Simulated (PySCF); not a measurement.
Run report: V⁺, atomic calculation

V⁺, configuration 1s2 2s2 2p6 3s2 3p6 3d3 4s1, multiplicity 5. Computed at this level: unrestricted PBE0, aug-cc-pVQZ-DK, spin-free X2C-1e, Gaussian nucleus (PySCF).

### Summary

| quantity | value |
| --- | --- |
| outcome | converged |
| total energy | −948.727656 hartree |
| ⟨S²⟩ | 6.001 |
| ⟨L²⟩ | 12.01 |
| SCF iterations | 6 |
| hardware | 1 CPU thread, shared host |
| CPU time | 3.4 s (integrals apart) |

### Notes

This is not the ground configuration of the species.

### Input
```python
from pyscf import gto, scf, dft, mp, cc
import basis_set_exchange as bse
mol = gto.M(atom="V 0 0 0", charge=1, spin=4, symmetry="D2h",
            basis=gto.basis.parse(bse.get_basis("aug-cc-pVQZ-DK", elements=["V"], fmt="nwchem")),
            nucmod="G")
mf = dft.UKS(mol, xc="PBE0").sfx2c1e()
mf.irrep_nelec = {'Ag': (4, 3), 'B1g': (1, 0), 'B2g': (1, 0), 'B3g': (1, 0), 'B1u': (2, 2), 'B2u': (2, 2), 'B3u': (2, 2)}
mf.kernel()
```

The script is an equivalent of what the driver set up; the driver started from orbitals of its own, so the log can be shorter than this script's would be, and it computed the properties (radii, ⟨L²⟩, response) afterwards. It held the occupations shell by shell, which the script's counts by irreducible representation don't always enforce.

### Output (extracts)
```
damping factor = 0
level_shift factor = 0
DIIS = <class 'pyscf.scf.diis.CDIIS'>
diis_start_cycle = 1
diis_space = 10
diis_damp = 0
SCF conv_tol = 1e-09
SCF conv_tol_grad = None
number electrons alpha = 13  beta = 9
XC functionals = PBE0
    C. Adamo and V. Barone.,  J. Chem. Phys. 110, 6158 (1999)
    M. Ernzerhof and G. E. Scuseria.,  J. Chem. Phys. 110, 5029 (1999)
cycle= 1 E= -948.727572185233  delta_E= -0.00787  |g|= 0.0121  |ddm|= 1.05
cycle= 2 E= -948.727653600861  delta_E= -8.14e-05  |g|= 0.00154  |ddm|= 0.0741
cycle= 3 E= -948.727655708869  delta_E= -2.11e-06  |g|= 0.000766  |ddm|= 0.0111
cycle= 4 E= -948.727655828263  delta_E= -1.19e-07  |g|= 0.000225  |ddm|= 0.00338
cycle= 5 E= -948.727655842887  delta_E= -1.46e-08  |g|= 2.64e-05  |ddm|= 0.000452
cycle= 6 E= -948.727655843059  delta_E= -1.72e-10  |g|= 9.63e-07  |ddm|= 9.51e-05
converged SCF energy = -948.727655843059  <S^2> = 6.0007272  2S+1 = 5.0002909
```

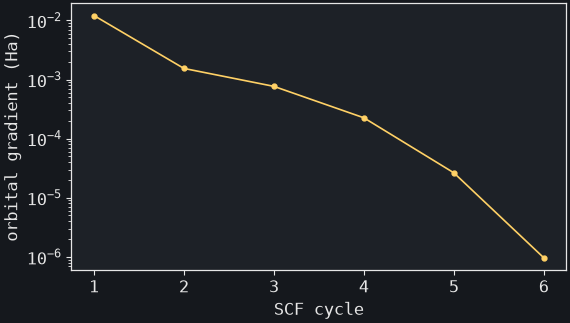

**Figure 1.** Convergence: orbital gradient against the SCF cycle. The residual falls at every step. It goes from 0.012 to 9.6×10⁻⁷ in 6 steps.

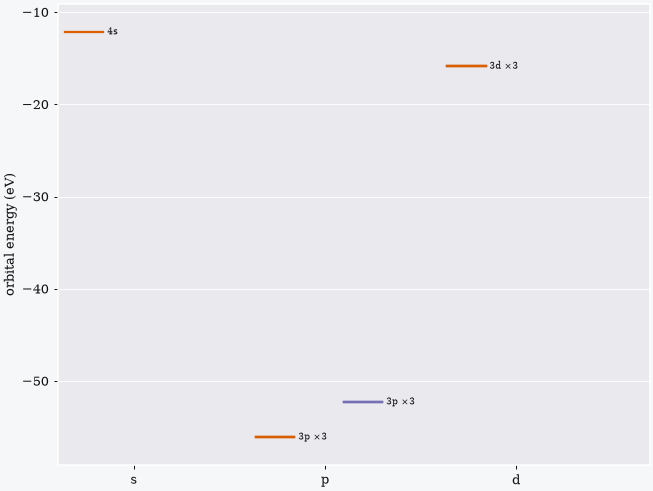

**Figure 2.** Orbital energies of the mean field, from the top down to −56.1 eV, by angular momentum, α spin at the left of each column and β at the right; ×n counts the orbitals under one label. The highest filled orbital is 4s α at −12.1 eV, the lowest empty one d α at −10.5 eV.
